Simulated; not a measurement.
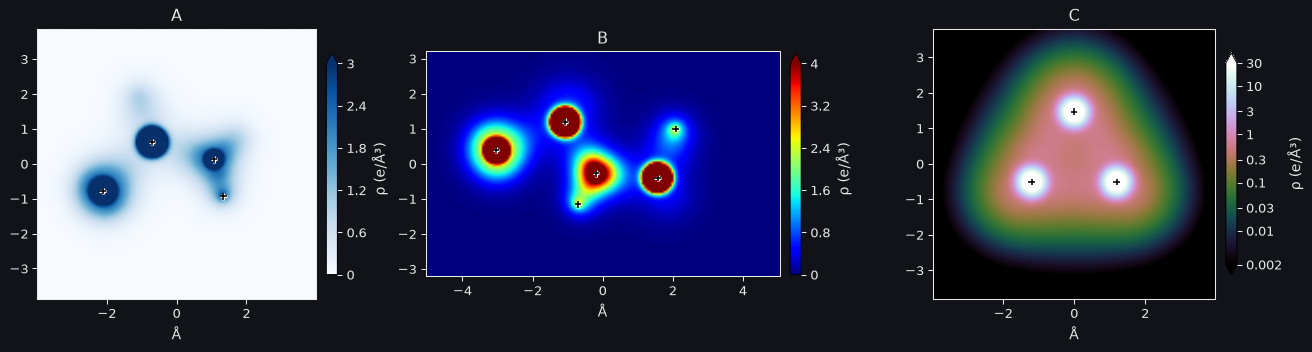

The total electron density of 3 systems, each on a plane through atoms (crosses mark nuclei in the plane).

Theory: isolated molecule in a Gaussian basis; Kohn-Sham density functional theory, functional PBE0.

System 1: ClH4NSi2 (SMILES [SiH3]N[Si]Cl), the plane of atoms Cl1, Si4 and N2. Geometry: PBE0-D3(BJ)/pcseg-1.

```xyz
8

Cl    1.9437   -1.7098    4.2936
N     0.5073   -1.5057    1.7485
Si   -0.1250   -1.4866    0.1017
Si    2.0864   -2.0460    2.1995
H    -0.4813   -0.0991   -0.3093
H     0.9630   -2.0169   -0.7645
H    -1.3366   -2.3475   -0.0071
H    -0.1204   -1.1685    2.4798
```

System 2: H5Si3 (SMILES [SiH]1[SiH2][SiH2]1) (doublet), the plane of atoms Si2, Si1 and Si3. Geometry: PBE0-D3(BJ)/def2-SVP.

```yaml
atoms:
  - { symbol: Si, position_ang: [-1.7296, 0.3319, -1.2885] }
  - { symbol: Si, position_ang: [0.0931, -1.0391, -1.6924] }
  - { symbol: Si, position_ang: [-0.1619, 0.0972, 0.4002] }
  - { symbol: H, position_ang: [-2.8066, -0.6480, -0.8877] }
  - { symbol: H, position_ang: [-0.0267, -2.5173, -1.8564] }
  - { symbol: H, position_ang: [1.2842, -0.4959, -2.4083] }
  - { symbol: H, position_ang: [0.9241, 1.1096, 0.5485] }
  - { symbol: H, position_ang: [-0.4588, -0.5916, 1.6901] }
```

System 3: CH3BrClSi (charge +1), the plane of atoms Si4, C1 and H6. Geometry: B3LYP-D3(BJ)/def2-SVP.

```xyz
7

C    -0.6893   -1.2086   -0.6348
Br   -0.7220   -0.3321    1.2296
Cl    2.5596   -0.5668   -0.4663
Si    0.6690    0.0320   -0.7047
H    -1.6573   -1.0092   -1.1113
H    -0.4559   -2.2711   -0.4955
H     0.4295    1.3932   -1.2003
```

Question: Which map belongs to which system?

Answer: Panel A is system 3, CH3BrClSi: the plane holds C, Cl, Si and H. C–Si (1.84 Å): the density is about 1 e/Å³ at the midpoint. Panel B is system 1, ClH4NSi2: the plane holds Cl, N, Si and H. Si–N (1.73 Å): ρ at the midpoint is about 1.1 e/Å³. Panel C is system 2, H5Si3: the plane holds Si. Si–Si (2.32 Å): the density is about 0.57 e/Å³ at the midpoint.

Time and hardware: 3 timed runs behind this (inputs of 7 to 8 atoms) took 13 to 27 s of wall time each, on one thread of Intel Xeon Platinum 8259CL (Skylake/Cascade Lake). Launch command: `dft run input.yaml --threads 1 --pin off --max-ram 2610MiB --events-out events.jsonl --progress --plain --runs-dir runs`. The hosts were shared with other jobs. The program was a development build.
